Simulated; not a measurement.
# V₂MoSe₆: band-structure calculation (part 1 of 2)

System: V₂MoSe₆ (9 atoms in the cell).
Method: DFT PBE, scalar-relativistic, plane waves, PAW, no spin polarisation.

The structure was made by a generator, so it may or may not be a known phase. Figures and captions count atoms from 1; the log counts them from 0 in places.

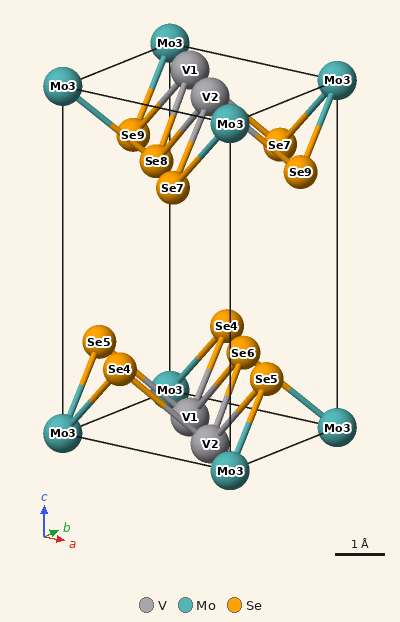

*The structure (ball-and-stick view of the cell of the calculation, seen slightly off an axis; atoms are numbered from 1 in the order of the input). An atom can appear more than once, as a periodic image.*

Near neighbours in the periodic cell (some may lie outside the picture): V has 6 Se at 2.49 Å; Mo has 6 Se at 2.55 Å; Se has 1 Mo at 2.55 Å and 2 V at 2.49 Å.

Input:
```yaml
crystal:
  lattice:
    - [5.7482445707, 0.0, 0.0]
    - [-2.8741222853, 4.9781258254, 0.0]
    - [0.0, 0.0, 7.3176427]
  atoms:
    - { symbol: V, position: [0.3333333333, 0.6666666667, 0.0] }
    - { symbol: V, position: [0.6666666667, 0.3333333333, 0.0] }
    - { symbol: Mo, position: [0.0, 0.0, 0.0] }
    - { symbol: Se, position: [0.341567, 0.0, 0.221526] }
    - { symbol: Se, position: [0.0, 0.341567, 0.221526] }
    - { symbol: Se, position: [0.658433, 0.658433, 0.221526] }
    - { symbol: Se, position: [0.658433, 0.0, 0.778474] }
    - { symbol: Se, position: [0.341567, 0.341567, 0.778474] }
    - { symbol: Se, position: [0.0, 0.658433, 0.778474] }
basis:
  ecutwfc: 420
kpoints:
  mp_grid: { grid: [12, 12, 6] }
  band_path:
    path:
      - [[0.0, 0.0, 0.0], [0.5, 0.0, 0.0], [0.33333333, 0.33333333, 0.0], [0.0, 0.0, 0.0], [0.0, 0.0, 0.5], [0.5, 0.0, 0.5], [0.33333333, 0.33333333, 0.5], [0.0, 0.0, 0.5]]
      - [[0.5, 0.0, 0.5], [0.5, 0.0, 0.0]]
      - [[0.33333333, 0.33333333, 0.5], [0.33333333, 0.33333333, 0.0], [0.33333333, 0.33333333, -0.5]]
    npoints: 14
hamiltonian:
  xc: pbe
scf:
  occupations: { method: gaussian, width: 0.1 }
  n_extra_bands: 22
output:
  forces: true
  stress: true
  eigenvalues: true
  populations: true
  dos: { projected: true, de: 0.02, nscf_kmesh: { grid: [15, 15, 8] } }
  bader: true
  write_density: true
  write_potential: true
  elf: true
  volumetric_format: npy
```

Machine: 4 threads of Intel Xeon @ 2.50GHz (Skylake/Cascade Lake), 192 GiB of memory available, shared host.

Launched with:
```bash
dft run input.yaml --threads 4 --pin off --max-ram 8192MiB --backend cpu --events-out ev --progress --plain --runs-dir out
```

The program's output:
```
scf.n_extra_bands = 22 over 68 filled bands (N_el = 136.0): the run solves 90 bands
Engine: dft, x86_64-unknown-linux-gnu
Pseudopotentials: kind: paw
Pseudopotential: V, paw, valence charge 13, recommended cutoff 420 eV (normal), V.paw
Pseudopotential: Mo, paw, valence charge 14, recommended cutoff 420 eV (normal), Mo.paw
Pseudopotential: Se, paw, valence charge 16, recommended cutoff 420 eV (normal), Se.paw
Functional definition: PBE
  parameter kappa = 0.804
  parameter beta = 0.06672455060314922
  exchange = pbe_x(kappa = kappa, mu = beta*pi^2/3)
  correlation = pbe_c(beta = beta)
Crystal: 9 atoms, lattice volume = 209.398 Å³
Basis set: ecut = 420 eV, 4177 PW (Γ), exchange–correlation on 80×80×100 points (8 copies of the dense FFT grid, shifted against one another)
Bands: 90, of which v1, the nominal top of the filled ones, is band 68 counted from 1 (67 counted from 0)
Symmetry: 12 space group operations
Space group: P-31m (ITA 162), of the structure as read, at distance tolerance 5.9e-5 Å
k-points: 100 of 864
Non-local potential: V, projectors of the file, l = 0: 3, l = 1: 2, l = 2: 3, l = 3: 1
Non-local potential: Mo, projectors of the file, l = 0: 3, l = 1: 2, l = 2: 2, l = 3: 1
Non-local potential: Se, projectors of the file, l = 0: 2, l = 1: 2, l = 2: 3, l = 3: 1
PAW form: soft (Blöchl's): semilocal exchange-correlation on the pseudo side does not see the compensation charge
PAW one-centre angular grid: V, 590 points (default); XC on 64 Gauss nodes
PAW one-centre angular grid: Mo, 590 points (default); XC on 64 Gauss nodes
PAW one-centre angular grid: Se, 590 points (default); XC on 64 Gauss nodes
Initial density: superposition of atomic densities (neutral atoms: chi_scale 0, normalization atom), corrected by the library's trained network
Initial wavefunctions: pseudopotential atomic-orbital guess
Functional: x = pbe(κ = 0.804, μ = 0.2195149727645171), c = pbe(β = 0.06672455060314922)
SCF iter   1: F=—  HF=-43600.896450 eV  |F-HF|=—  |Δ(HF+E_count)|=         —  Δρ=4.22e-3  dr2=5.62e-2  ethr=1.77e-3  ⟨swp⟩=5.9  Hψ=32928  notcnv=0  defer=201
preconditioner: auto → LDOS  [metal: Δε(μ)=0.004 eV  Ē_g=9.266 eV  σ=0.100 eV  W_gap=0.02  n_scr=58 (ndim 8)  ℏωp=18.5 eV  f_vac=0.190  D(μ)=4.53/eV (n_scr^D=22)  β→1.0]
SCF iter   2: F=—  HF=-43600.893959 eV  |F-HF|=—  |Δ(HF+E_count)|=   2.49e-3  Δρ=1.82e-3  dr2=1.59e-2  ethr=4.13e-5  ⟨swp⟩=2.0  Hψ=12762  notcnv=0  defer=638
SCF iter   3: F=—  HF=-43600.892687 eV  |F-HF|=—  |Δ(HF+E_count)|=   1.27e-3  Δρ=7.35e-4  dr2=2.75e-3  ethr=1.17e-5  ⟨swp⟩=2.0  Hψ=9499  notcnv=0  defer=638
SCF iter   4: F=—  HF=-43600.892453 eV  |F-HF|=—  |Δ(HF+E_count)|=   2.34e-4  Δρ=1.42e-4  dr2=7.17e-5  ethr=2.02e-6  ⟨swp⟩=2.0  Hψ=8904  notcnv=0  defer=638
SCF iter   5: F=—  HF=-43600.892377 eV  |F-HF|=—  |Δ(HF+E_count)|=   7.59e-5  Δρ=2.44e-5  dr2=2.50e-6  ethr=5.27e-8  ⟨swp⟩=2.0  Hψ=10059  notcnv=0  defer=638
SCF iter   6: F=-43600.892377 eV  HF=-43600.892377 eV  |F-HF|=2.20e-8  |Δ(HF+E_count)|=   5.74e-9  Δρ=5.82e-6  dr2=6.60e-8  ethr=7.35e-11  ⟨swp⟩=14.2  Hψ=70810  notcnv=0
SCF 1 converged in 6 iterations: F = -43600.892377 eV  dr2 = 6.60e-8
  greatest PAW one-centre occupation: 1.000 electrons in one spin orbital (limit 2), on the Se atom at site 8 (counted from 0), in its partial waves of l = 2
```

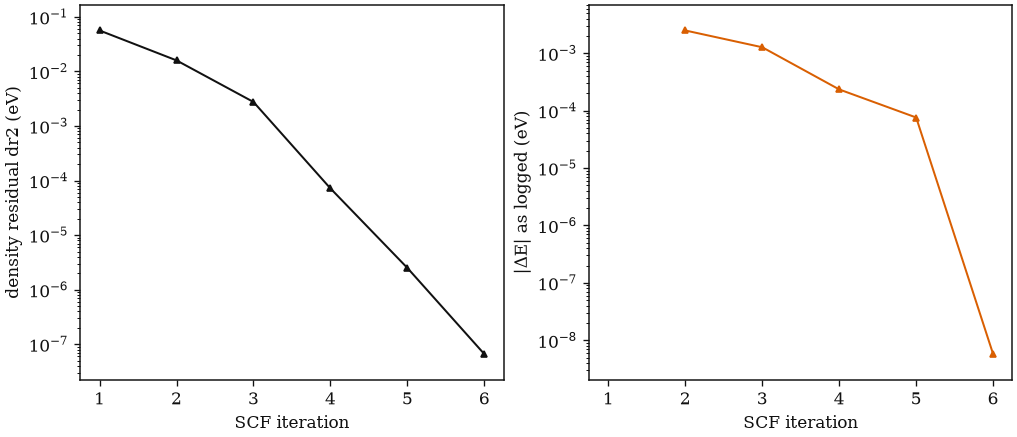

*Convergence of the self-consistent field: density residual dr2 and size of the energy change against the SCF iteration.*

The residual falls at every step.

```
NSCF: frozen V_eff on 143 k-points
NSCF: frozen V_eff on 192 k-points
SCF converged after 6 iterations
Free energy (F): -43600.892377 eV
Harris-Foulkes:  -43600.892377 eV  (|F-HF|=2.20e-8)
Internal energy: -43600.868878 eV  (E = F + TS)
E sigma→0 (E₀):  -43600.880627 eV
Entropy (-TS):   -0.023499 eV (-2.611 meV/atom)
Fermi energy:    9.095364 eV
--- Per-component energies (eV) ---
  E_band       = -2953.410031
  E_kinetic    = 1822.680034
  E_local      = -22621.066744  (includes V_loc(G=0)·N_el)
  E_nonlocal   = -3520.937408
  E_hartree    = 10870.836469
  E_xc         = -1069.607440
  E_vxc        = -1148.762150  (∫ρ·V_xc dr)
  E_paw        = -16895.152003  (= ΣΔE_a)
  E_vpaw       = 773.020146  (= ΣTr[D̂ρ^β])
  E_aug_tail   = -0.002862  (compensation charges beyond the density's cutoff)
  E_ewald      = -12187.618924
  E_smearing   = -0.023499  (= −TS)
  E_closure    = 0.000000  (closes the sum)
  Σ components = -43600.892377   (vs F -43600.892377, Δ=0.00e0)
--- Forces (eV/Å), atoms counted from 1 ---
  atom   1  V      0.00000000    -0.00000000     0.00000000
  atom   2  V     -0.00000000     0.00000000     0.00000000
  atom   3  Mo     0.00000000    -0.00000000     0.00000000
  atom   4  Se    -0.00079936     0.00000000     0.00022630
  atom   5  Se     0.00039968    -0.00069227     0.00022630
  atom   6  Se     0.00039968     0.00069227     0.00022630
  atom   7  Se     0.00079936    -0.00000000    -0.00022630
  atom   8  Se    -0.00039968    -0.00069227    -0.00022630
  atom   9  Se    -0.00039968     0.00069227    -0.00022630
  max |Σ_I F_I| component: 4.07e-18 eV/Å
--- Stress (GPa, compression-positive) ---
       -0.004335       0.000000       0.000000
        0.000000      -0.004335      -0.000000
        0.000000      -0.000000       0.014194
  P = ⅓ Tr σ = 0.0018 GPa (0.018 kbar)
--- Band table (eV; the first three rows and the last of 100) ---
  k-point 0: bands = ["-55.5375", "-55.5312", "-52.1471", "-38.6406", "-38.6406", "-38.6403", "-38.6403", "-38.6389", "-38.6380", "-38.6379", "-38.6375", "-38.6375", "-38.6375", "-38.6375", "-38.6373", "-38.6002", "-38.5994", "-38.5994", "-38.5994", "-38.5994", "-38.5993", "-38.5925", "-38.5921", "-38.5921", "-38.5921", "-38.5921", "-38.5916", "-38.5761", "-38.5757", "-38.5738", "-38.5738", "-38.5737", "-38.5737", "-29.4665", "-29.4665", "-29.4245", "-29.4245", "-29.2732", "-29.2572", "-26.2973", "-26.2973", "-26.1637", "-5.3955", "-4.4566", "-3.3753", "-3.3753", "-3.2262", "-3.2262", "3.4698", "4.2575", "4.2672", "4.2672", "4.5519", "4.6201", "4.6201", "5.5168", "5.8663", "5.8663", "6.0865", "6.3554", "6.3554", "6.7737", "6.7737", "7.3319", "8.7157", "8.9355", "8.9355", "9.9276", "9.9276", "9.9740", "9.9740", "10.0036", "10.0849", "10.0849", "10.0857", "11.4570", "11.4570", "11.7740", "11.7740", "12.6432", "12.6432", "14.0426", "14.6608", "15.1917", "15.7647", "16.9326", "16.9326", "17.5157", "17.5157", "18.2723"]
  k-point 1: bands = ["-55.5375", "-55.5312", "-52.1471", "-38.6406", "-38.6406", "-38.6402", "-38.6402", "-38.6389", "-38.6380", "-38.6379", "-38.6375", "-38.6375", "-38.6375", "-38.6375", "-38.6373", "-38.6002", "-38.5994", "-38.5994", "-38.5994", "-38.5994", "-38.5993", "-38.5925", "-38.5921", "-38.5921", "-38.5921", "-38.5921", "-38.5916", "-38.5761", "-38.5757", "-38.5738", "-38.5738", "-38.5737", "-38.5737", "-29.4665", "-29.4665", "-29.4245", "-29.4245", "-29.2732", "-29.2572", "-26.2973", "-26.2973", "-26.1637", "-5.3850", "-4.4730", "-3.3747", "-3.3747", "-3.2269", "-3.2269", "3.5501", "4.2630", "4.2630", "4.2710", "4.5661", "4.6140", "4.6140", "5.4935", "5.8809", "5.8809", "6.0607", "6.3627", "6.3627", "6.7763", "6.7763", "7.0573", "8.8668", "8.9346", "8.9346", "9.8991", "9.8991", "9.9668", "9.9668", "10.0046", "10.0445", "10.0445", "10.0872", "11.5210", "11.5210", "11.8420", "11.8420", "12.6636", "12.6636", "14.3184", "14.8394", "15.3669", "15.7900", "16.5550", "16.5550", "17.0282", "17.0282", "18.0312"]
```

Cost: the PBE single point behind this (9 atoms in its input) took 1.9 min of wall time on 4 threads of Intel Xeon Platinum 8259CL (Skylake/Cascade Lake). The machine was shared, so the time is rough. The program was a development build.
